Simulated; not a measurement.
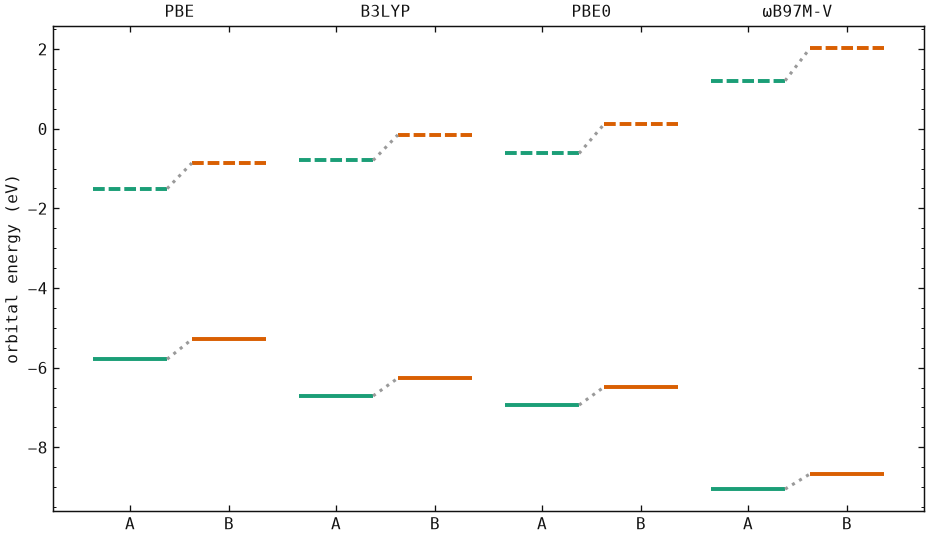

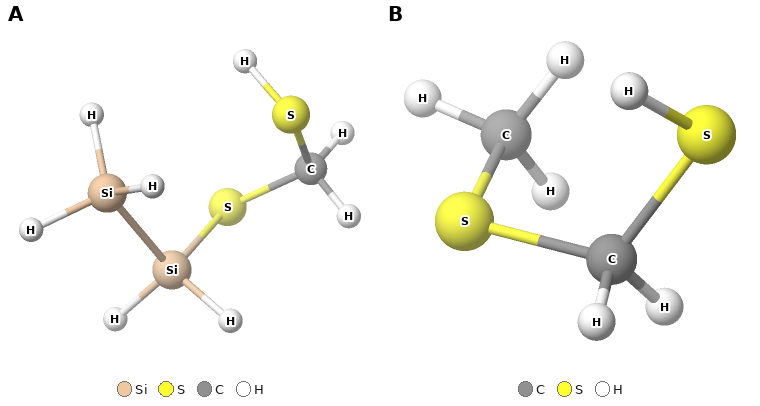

One change: A, CH₈S₂Si₂ (SMILES [SiH3][SiH2]SCS), becomes B, C₂H₆S₂ (SMILES CSCS). Si₂H₅ on S is replaced by CH₃. HOMO (solid) and LUMO (dashed) computed in def2-TZVPP at PBE0-D4/def2-TZVP geometries, both minima by their frequencies, gas phase. Empty levels above zero depend strongly on the basis.

> What does the change do to HOMO and LUMO?

PBE: the HOMO rises by 0.50 eV, the LUMO rises by 0.64 eV, and the separation goes from 4.28 to 4.43 eV. B3LYP: the HOMO rises by 0.45 eV, the LUMO rises by 0.64 eV, and the separation goes from 5.91 to 6.11 eV. PBE0: the HOMO rises by 0.45 eV, the LUMO rises by 0.73 eV, and the separation goes from 6.32 to 6.60 eV. ωB97M-V: the HOMO rises by 0.38 eV, the LUMO rises by 0.81 eV, and the separation goes from 10.25 to 10.69 eV.

> Do the functionals agree on the effect?

They agree on the direction for both levels; the HOMO shift lies between 0.38 and 0.50 eV and the LUMO shift between 0.64 and 0.81 eV, while the separations themselves differ by up to 6.3 eV between functionals.

Caveats: one conformer of each flexible molecule.
